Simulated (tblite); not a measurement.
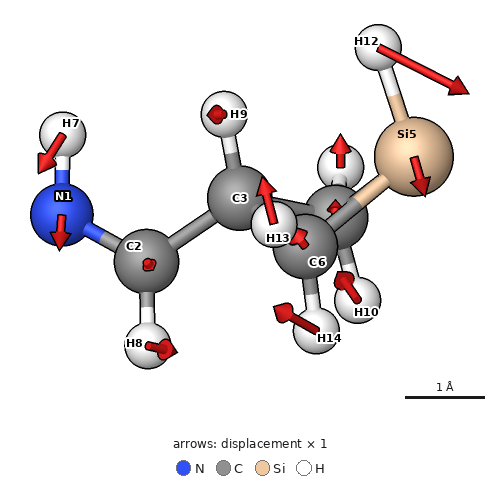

This is a relaxation of C4H8NSi (multiplicity 2). The starting structure is drawn; red arrows show the displacements, at their true length. The two geometries are superimposed by the best rigid fit.

The picture is a ball-and-stick view, seen at a tilt.

These are results of GFN2-xTB geometry optimisation, gas phase (tblite 0.8.0), not measurements. 

What did the optimiser do to the structure, and how much energy did it gain?

Answer. Over 93 geometry steps the energy falls by 31.8 kcal/mol. The largest move after the best rigid fit is that of an H atom, 1.32 Å. Largest moves by element: H 1.32 Å, Si 0.54 Å, N 0.48 Å, C 0.39 Å. Near-neighbour distances that change, for instance: C–C 2.078 → 2.380 Å, C–N 1.319 → 1.254 Å, C–Si 1.886 → 1.920 Å, C–H 1.118 → 1.089 Å. Bond angles that change, for instance: C–C–C 85.9° → 100.7°, C–Si–C 66.9° → 76.6°, H–C–H 117.0° → 107.5°. Among other motions, torsion angles change about C–C by about 20°.

Run time: the GFN2-xTB geometry optimisation behind this (14 atoms in its input) took 0.52 s on one thread of Arm Neoverse V1, with a peak memory of 0.18 GiB. The host was shared with other jobs.
